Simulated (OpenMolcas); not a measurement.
# quartet [NH3]+, step by step

Aim: a single-point energy (UHF/pcseg-0), then a single-point energy (CASSCF(3,3)/pcseg-0), then the energy (CASPT2(3,3)/pcseg-0), then a single-point energy (SC-NEVPT2(3,3)/pcseg-0), then a single-point energy (MRCI(3,3)/pcseg-0) of quartet [NH3]+. 

The results are computed with OpenMolcas 26.06.

## Step 1: The structure to begin with

[NH3]+ has 4 atoms, charge +1, and is taken as a quartet. SMILES of the parent species: `[NH3+]`. Geometry: relaxed at GFN2-xTB. That shape belongs to the parent species and isn't relaxed for this state.

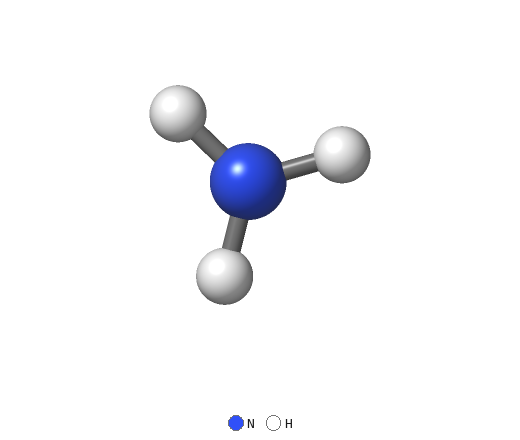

Viewed from a chosen angle; nitrogen blue, hydrogen white.

## Step 2: The energy at UHF/pcseg-0 (run 1)

Input file step1.input:

```
>>> EXPORT MOLCAS_PRINT=2
&GATEWAY
BASLIB
$CurrDir
COORD
4
bohr
N      0.00026456    -0.00154958    -0.00062361
H      0.96508313    -0.45117211     1.62384166
H     -1.88114677    -0.45262720    -0.16971630
H      0.91579907     0.90532999    -1.45350175
BASIS
pcseg-0
GROUP
NoSym
&SEWARD
&SCF
UHF
CHARGE
1
SPIN
4
SCRAMBLE
0.25
PRORBITALS
1 1
```

The basis set pcseg-0 is read from a file made from the Basis Set Exchange's data (not shown).

Run with:

```
$ export MOLCAS_MEM=1860
$ pymolcas step1.input > step1.log
```

Standard output:

```text
--- Start Module: gateway ---
[...]
--- Stop Module: gateway /rc=_RC_ALL_IS_WELL_ ---
--- Start Module: seward ---
[...]
      Basis functions           15
--- Stop Module: seward /rc=_RC_ALL_IS_WELL_ ---
--- Start Module: scf ---
[...]
       Convergence after  23 Iterations
[...]
::    Total SCF energy                                -55.1738745790
[...]
      Total spin, S                                     1.5015793180
[...]
      Total electronic charge=    9.000000
      Total            charge=    1.000000
[...]
      Dipole Moment (debye):
      Origin of the operator (angstrom)=    0.0001   -0.0006   -0.0003
                   X= -1.3620E+00               Y= -1.3450E+00               Z=  2.1626E+00           Total=  2.8880E+00
      Center of Charge (angstrom)
[...]
--- Stop Module: scf /rc=_RC_ALL_IS_WELL_ ---
[...]
```

Wall time 2 s (1 thread of Arm Neoverse V1, shared host); peak memory 0.37 GiB.

## Step 3: The energy at CASSCF(3,3)/pcseg-0 (run 2)

Input file step2.inp:

```
&GATEWAY
  BASLIB=$CurrDir
  COORD
  4
  bohr
  N      0.00026456    -0.00154958    -0.00062361
  H      0.96508313    -0.45117211     1.62384166
  H     -1.88114677    -0.45262720    -0.16971630
  H      0.91579907     0.90532999    -1.45350175
  BASIS=pcseg-0
  GROUP=NoSym

&SEWARD

&RASSCF
  FILEORB=$CurrDir/step1.UnaOrb
  SPIN=4
  NACTEL=3 0 0
  INACTIVE=3
  RAS2=3
  ORBLISTING=Nothing
  ORBAPPEAR=Compact
```

The basis set pcseg-0 is read from a file made from the Basis Set Exchange's data (not shown).

Run with:

```
$ export MOLCAS_MEM=1860
$ pymolcas step2.inp > step2.log
```

Standard output:

```text
--- Start Module: gateway ---
[...]
--- Stop Module: gateway /rc=_RC_ALL_IS_WELL_ ---
--- Start Module: seward ---
[...]
      Basis functions           15
--- Stop Module: seward /rc=_RC_ALL_IS_WELL_ ---
--- Start Module: rasscf ---
[...]
      Number of active orbitals                  3
[...]
      Spin quantum number                      1.5
[...]
      Active orbitals                            3
[...]
      Number of CSFs                             1
[...]
      Number of root(s) required                 1
[...]
      Convergence after 11 iterations
[...]
      printout of CI-coefficients larger than  0.05 for root  1
      energy=     -55.170760
      conf/sym  111     Coeff  Weight
             1  uuu   1.00000 1.00000
      Natural orbitals and occupation numbers for root  1
      sym 1:   1.000000   1.000000   1.000000
      ************************************************************************************************************************
      *                                                    Final results                                                     *
[...]
::    RASSCF root number  1 Total energy:    -55.17075961
[...]
      Total electronic charge=    9.000000
      Total            charge=    1.000000
[...]
      Dipole Moment (debye):
      Origin of the operator (angstrom)=    0.0001   -0.0006   -0.0003
                   X= -1.3166E+00               Y= -1.3001E+00               Z=  2.0906E+00           Total=  2.7918E+00
      Center of Charge (angstrom)
[...]
--- Stop Module: rasscf /rc=_RC_ALL_IS_WELL_ ---
[...]
```

It took 1.8 s on 1 thread of Arm Neoverse V1, shared host; peak memory 0.37 GiB.

## Step 4: The energy at CASPT2(3,3)/pcseg-0 (run 3)

Input file step3.input:

```
&GATEWAY
 BASLIB = $CurrDir
 COORD
 4
 bohr
 N      0.00026456    -0.00154958    -0.00062361
 H      0.96508313    -0.45117211     1.62384166
 H     -1.88114677    -0.45262720    -0.16971630
 H      0.91579907     0.90532999    -1.45350175
 BASIS = pcseg-0
 GROUP = NoSym

&SEWARD

&RASSCF
 FILEORB = $CurrDir/step2.RasOrb
 SPIN = 4
 NACTEL = 3 0 0
 INACTIVE = 3
 RAS2 = 3
 ORBLISTING = Nothing
 ORBAPPEAR = Compact

&CASPT2
 IMAGINARY = 0.1
 FROZEN = 1
```

The basis set pcseg-0 is read from a file made from the Basis Set Exchange's data (not shown).

Run with:

```
$ export MOLCAS_MEM=1860
$ pymolcas step3.input > step3.log
```

Standard output:

```text
--- Start Module: gateway ---
[...]
--- Stop Module: gateway /rc=_RC_ALL_IS_WELL_ ---
[...]
      Basis functions           15
[...]
--- Start Module: rasscf ---
[...]
      Number of active orbitals                  3
[...]
      Spin quantum number                      1.5
[...]
      Active orbitals                            3
[...]
      Number of CSFs                             1
[...]
      Number of root(s) required                 1
[...]
      Convergence after  4 iterations
[...]
      printout of CI-coefficients larger than  0.05 for root  1
      energy=     -55.170760
      conf/sym  111     Coeff  Weight
             1  uuu   1.00000 1.00000
      Natural orbitals and occupation numbers for root  1
      sym 1:   1.000000   1.000000   1.000000
      ************************************************************************************************************************
      *                                                    Final results                                                     *
[...]
::    RASSCF root number  1 Total energy:    -55.17075961
[...]
      Total electronic charge=    9.000000
      Total            charge=    1.000000
[...]
      Dipole Moment (debye):
      Origin of the operator (angstrom)=    0.0001   -0.0006   -0.0003
                   X= -1.3166E+00               Y= -1.3001E+00               Z=  2.0906E+00           Total=  2.7918E+00
      Center of Charge (angstrom)
[...]
--- Stop Module: rasscf /rc=_RC_ALL_IS_WELL_ ---
--- Start Module: caspt2 ---
[...]
 ###    WARNING: User changed nr of frozen orbitals.                         ###
 ###############################################################################
[...]
      E2 (Variational):          -0.0738705469
      Total energy:             -55.2446301542
[...]
      Reference weight:           0.97566
[...]
::    CASPT2 Root  1     Total energy:    -55.24463015
[...]
--- Stop Module: caspt2 /rc=_RC_ALL_IS_WELL_ ---
[...]
```

Run time: 1.7 s. Hardware: 1 thread of Arm Neoverse V1, shared host; peak memory 0.37 GiB.

## Step 5: The energy at SC-NEVPT2(3,3)/pcseg-0 (run 4)

Input file step4.inp:

```
&GATEWAY
 BasLib = $CurrDir
 Coord
 4
 bohr
 N      0.00026456    -0.00154958    -0.00062361
 H      0.96508313    -0.45117211     1.62384166
 H     -1.88114677    -0.45262720    -0.16971630
 H      0.91579907     0.90532999    -1.45350175
 Basis = pcseg-0
 Group = NoSym

&SEWARD

&RASSCF
 FileOrb = $CurrDir/step2.RasOrb
 Spin = 4
 Nactel = 3 0 0
 Inactive = 3
 Ras2 = 3
 OrbListing = Nothing
 OrbAppear = Compact

&CASPT2
 SC-NEVPT2
 Frozen = 1
```

The basis set pcseg-0 is read from a file made from the Basis Set Exchange's data (not shown).

Run with:

```
$ export MOLCAS_MEM=1860
$ pymolcas step4.inp > step4.log
```

Standard output:

```text
--- Start Module: gateway ---

                                              &GATEWAY

                       available to each process: 1.9 GB of memory, 1 thread

 Basis Set     1 Label: N.PCSEG-0
 Basis set is read from library:.
 basistype.tbl is not found

 Basis Set     2 Label: H.PCSEG-0
 Basis set is read from library:.
 basistype.tbl is not found

++    Symmetry information:
      ---------------------

                    Character Table for C1

                             E
                    a        1  x, y, xy, Rz, z, xz, Ry, yz, Rx, I
--

++    Basis set information:
      ----------------------

      Basis set label: N.PCSEG-0.........

[... 183 lines left out ...]
                                         RASSCF iterations: Energy and convergence statistics
[... 19 lines left out ...]
      printout of CI-coefficients larger than  0.05 for root  1
[... 4 lines left out ...]
      Natural orbitals and occupation numbers for root  1
[... 10 lines left out ...]
      RASSCF energy for state  1                    -55.17075961
[... 13 lines left out ...]
      Von Neumann Entropy (Root   1) =  1.50000
[... 59 lines left out ...]
      Spin density orbitals for root   1 are written to the SPDORB.1 file
[... 74 lines left out ...]
 Compute H0 matrices for state    1
[... 4 lines left out ...]
********************************************************************************
  NEVPT2 EQUATION SOLUTION
--------------------------------------------------------------------------------
 ###############################################################################
 ###    Location: AixRd                                                      ###
 ###    File: LUCIEX                                                         ###
 ###    Premature abort while reading buffer from disk                       ###
 ###    End of file reached                                                  ###
 ###############################################################################

--- Stop Module: caspt2 /rc=-6 ---

.########################.
.# Non-zero return code #.
.########################.

    Timing: Wall=1.48 User=1.12 System=0.35
```

It took 1.7 s on 1 thread of Arm Neoverse V1, shared host; peak memory 0.37 GiB.

The run ended with an error.

## Step 6: The energy at MRCI(3,3)/pcseg-0 (run 5)

Input file step5.input:

```
* H3N MRCI

&GATEWAY
 BasLib
 $CurrDir
 Coord
 4
 bohr
 N      0.00026456    -0.00154958    -0.00062361
 H      0.96508313    -0.45117211     1.62384166
 H     -1.88114677    -0.45262720    -0.16971630
 H      0.91579907     0.90532999    -1.45350175
 Basis
 pcseg-0
 Group
 NoSym

&SEWARD

&RASSCF
 FileOrb
 $CurrDir/step2.RasOrb
 Spin
 4
 Nactel
 3 0 0
 Inactive
 3
 Ras2
 3
 OrbListing
 Nothing
 OrbAppear
 Compact

&MOTRA
 LumOrb
 Frozen
 1

&GUGA
 Electrons
 7
 Spin
 4
 Inactive
 2
 Active
 3
 CIAll
 1

&MRCI
 SDCI
```

The basis set pcseg-0 is read from a file made from the Basis Set Exchange's data (not shown).

Run with:

```
$ export MOLCAS_MEM=1860
$ pymolcas step5.input > step5.log
```

Standard output:

```text
--- Start Module: gateway ---
[...]
--- Stop Module: gateway /rc=_RC_ALL_IS_WELL_ ---
[...]
      Basis functions           15
[...]
      Number of active orbitals                  3
[...]
      Spin quantum number                      1.5
[...]
      Active orbitals                            3
[...]
      Number of CSFs                             1
[...]
      Number of root(s) required                 1
[...]
      Convergence after  4 iterations
[...]
      printout of CI-coefficients larger than  0.05 for root  1
      energy=     -55.170760
      conf/sym  111     Coeff  Weight
             1  uuu   1.00000 1.00000
      Natural orbitals and occupation numbers for root  1
      sym 1:   1.000000   1.000000   1.000000
      ************************************************************************************************************************
      *                                                    Final results                                                     *
[...]
::    RASSCF root number  1 Total energy:    -55.17075961
[...]
      Dipole Moment (debye):
      Origin of the operator (angstrom)=    0.0001   -0.0006   -0.0003
                   X= -1.3166E+00               Y= -1.3001E+00               Z=  2.0906E+00           Total=  2.7918E+00
      Center of Charge (angstrom)
[...]
      *** WARNING: Default frozen orbitals is overwritten by user input.
      *** Default values:   1
[...]
--- Start Module: guga ---
[...]
--- Stop Module: guga /rc=_RC_ALL_IS_WELL_ ---
--- Start Module: mrci ---
[...]
       (But an ACPF correction will be computed)
       USE THE DEFAULT ACPF G-VALUE GFAC=  0.28571428571428570
[...]
                      CI ENERGY:   -55.25891152
[...]
                ACPF CORRECTION:    -0.00401271
[...]
      Total electronic charge=    9.000000
      Total            charge=    1.000000
[...]
     ACPF CORRECTION:     -0.00401271
[...]
  CI State   1     Total energy:    -55.25891152     QDav:     -0.00572199     QACPF:     -0.00401271
[...]
--- Stop Module: mrci /rc=_RC_ALL_IS_WELL_ ---
[...]
```

Run time: 1.8 s. Hardware: 1 thread of Arm Neoverse V1, shared host; peak memory 0.37 GiB.

## Step 7: Summary of results

| quantity | value |
| --- | --- |
| run 1, UHF/pcseg-0: total energy | -55.17387 Eh |
| run 1, UHF/pcseg-0: HOMO energy (highest over α and β) | -12.81 eV |
| run 1, UHF/pcseg-0: ⟨S²⟩ | 3.756 |
| run 2, CASSCF(3,3)/pcseg-0: total energy | -55.17076 Eh |
| run 3, CASPT2(3,3)/pcseg-0: total energy | -55.24463 Eh |
| run 5, MRCI(3,3)/pcseg-0: total energy | -55.25891 Eh |
| run 4, SC-NEVPT2(3,3)/pcseg-0 | no result (crashed) |

In words: Mulliken charges (run 1, UHF/pcseg-0) run from -0.12 on H4 to +0.45 on H2; they depend strongly on the basis. Mulliken charges (run 3, CASPT2(3,3)/pcseg-0) of the CASSCF density run from -0.11 on H4 to +0.44 on H2; they depend strongly on the basis. 1 of the 5 runs did not end normally.
